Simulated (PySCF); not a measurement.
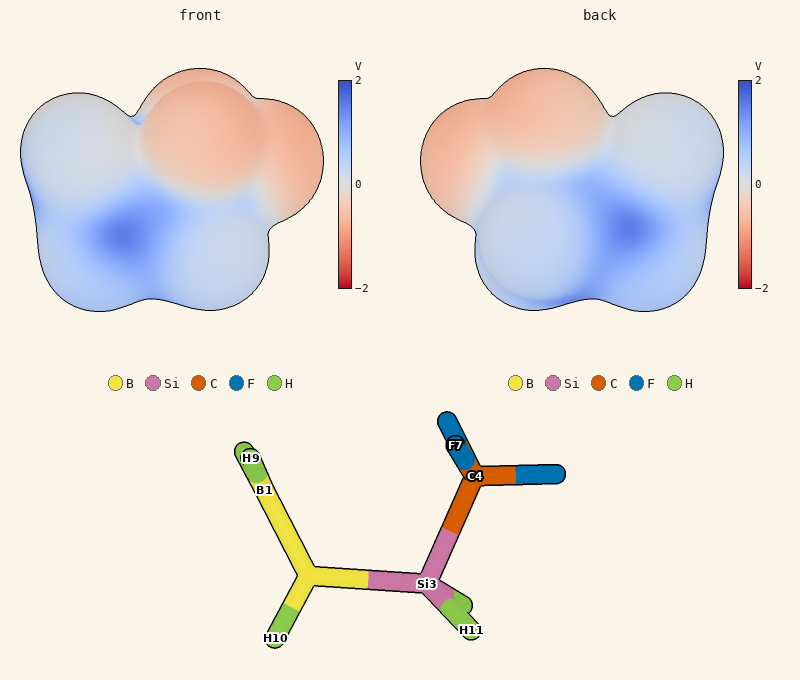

The picture shows: CH$_{5}$B$_{2}$F$_{3}$Si. The molecular electrostatic potential painted on the density surface at 0.001 e/bohr³, seen from the front and from behind; the colour scale runs from red (negative) to blue (positive). The bare structure is drawn below in the same view.

Geometry: GFN2-xTB.

The calculation used PBE0/pcSseg-1, SCF density, gas phase, non-relativistic in PySCF.

Input

```
{"job": {"kind": "nmr", "xc": "PBE0", "basis": "pcSseg-1"}, "charge": 0, "multiplicity": 1}
B      1.908316     0.754350    -0.346689
B      1.299598    -0.715216    -0.531267
Si    -0.555533    -1.116630    -0.022521
C     -1.467461     0.549176     0.462759
F     -2.748721     0.393089     0.848774
F     -0.847576     1.193573     1.479818
F     -1.494036     1.432487    -0.563189
H      2.435966     1.111142     0.638458
H      1.845920     1.579104    -1.178590
H      1.889574    -1.633911    -0.963478
H     -1.481017    -1.634491    -1.044293
H     -0.783831    -1.913360     1.194191
```

Launched as:

```sh
OMP_NUM_THREADS=1 python probes_run.py task.json out
```

> Which sites attract a positive test charge, and which a negative one?

A positive charge is drawn to the negative regions and a negative charge to the positive ones. The most negative region (about −0.7 V) lies over F5, F6 and F7, the most positive (about +1.5 V) over B2.

> What dipole moment does the calculation give?

Its dipole moment is 3.00 D.

The PBE0/pcSseg-1 NMR shielding run behind this (12 atoms in its input) took 37 s of wall time on one thread of Arm Neoverse N1, with a peak memory of 0.71 GiB. The host was shared with other jobs.
